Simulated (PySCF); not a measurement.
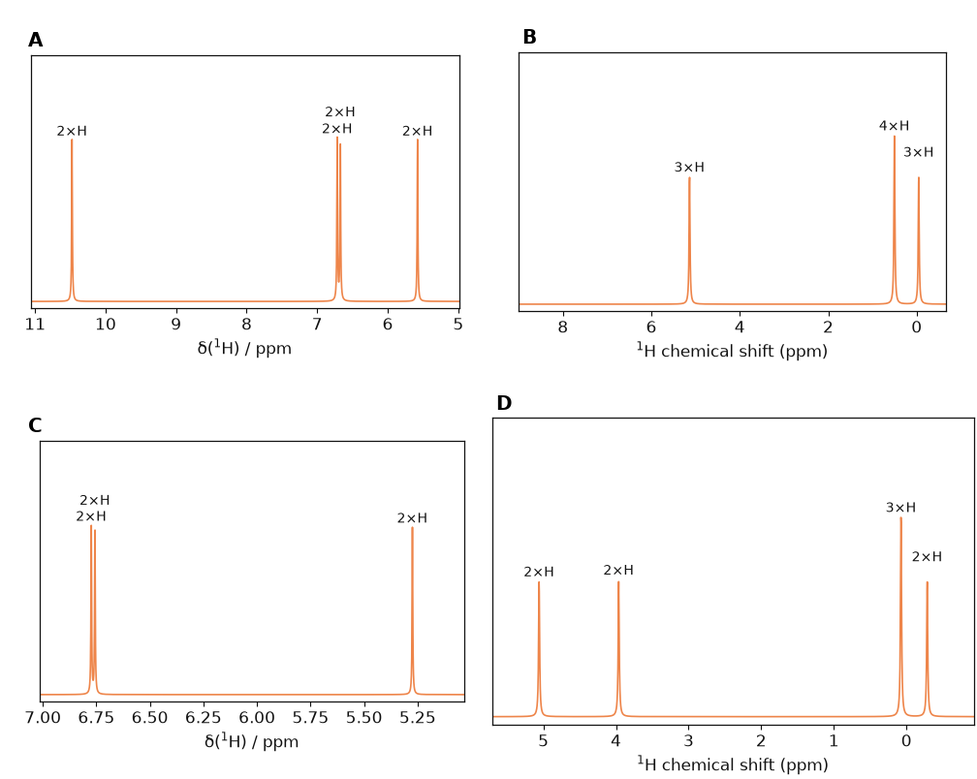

GIAO shifts, PBE0/pcSseg-1, PySCF, at a GFN2-xTB geometry (no frequency check), against TMS for ¹H computed at the same level. Gas phase, fully decoupled, line heights follow the number of nuclei, widths are arbitrary (no quadrupolar broadening); values of one conformer, averaged over nuclei that symmetry, rotation about single bonds or inversion at nitrogen exchange, these motions taken as fast; other conformers aren't averaged in. Protons on N, O or S are those of the isolated molecule, without hydrogen bonds to neighbours or exchange.

Question: Which panel belongs to which molecule?
1. CH₁₀N₂OSi₂, SMILES C[Si](N)(N)O[SiH3]
2. C₅H₆N₂Si, SMILES N#C[SiH2]n1cccc1
3. C₄H₈BNSi, SMILES B[SiH2]n1cccc1
4. CH₉NSi₂, SMILES C[SiH2][SiH2]N

Answer: A: 3 (10.48 (2 H), 6.72 (2 H), 6.67 (2 H), 5.58 (2 H) ppm)
B: 1 (5.14 (3 H), 0.50 (4 H), −0.05 (3 H) ppm)
C: 2 (6.77 (2 H), 6.76 (2 H), 5.27 (2 H) ppm)
D: 4 (5.06 (2 H), 3.96 (2 H), 0.07 (3 H), −0.29 (2 H) ppm)

Caveats, for all or some of the runs: the tight-binding geometry is rougher than a DFT one and adds to the error.

Timing: 4 timed runs behind this (PBE0/pcSseg-1 NMR shielding; inputs of 13 to 16 atoms) took 9.3 to 41 s of wall time each, on one thread of various Arm Neoverse and Intel Xeon processors. The hosts were shared with other jobs, which can slow a run.
